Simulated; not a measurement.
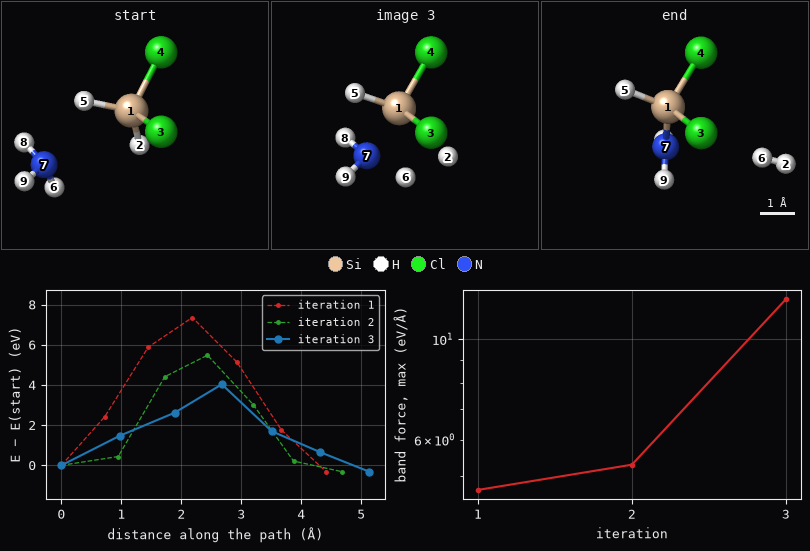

A search for the minimum-energy path of SiNH₅Cl₂, made up of SiH$_{2}$Cl$_{2}$ and NH3 by the nudged elastic band. Images are numbered from 0 (start) to 6 (end). The plot follows the band through its iterations. Style: ball-and-stick. Shown from a free direction.

Level of theory: RKS PBE0-D4/def2-SVP. Set-up: 5 movable images; climbing image.

Question: Did the band converge, and can the barrier be trusted?

Answer: The result isn't final. The band hadn't converged when the run stopped after 3 iterations. The largest component of the band force went from 4.7 to 12 eV/Å. The barrier read from it is provisional. The largest force component is 0.42 eV/Å at the start and 0.40 eV/Å at the end; unless such forces sit on atoms held in place, that end is no minimum, and the barrier measured from it can be far off. The settings are unsound (too few iterations), so the numbers of this run aren't to be trusted. The first iteration put the highest image at 7.36 eV. The highest point, image 3, lies 4.03 eV above the start and 4.35 eV above the end; the end is at −0.32 eV relative to the start.

Limits of the set-up: the start holds two separate molecules, 3.0 Å apart at their closest, whose relative position is a soft coordinate.

Cost: 18 s on 4 threads of Arm Neoverse V2 (shared host).
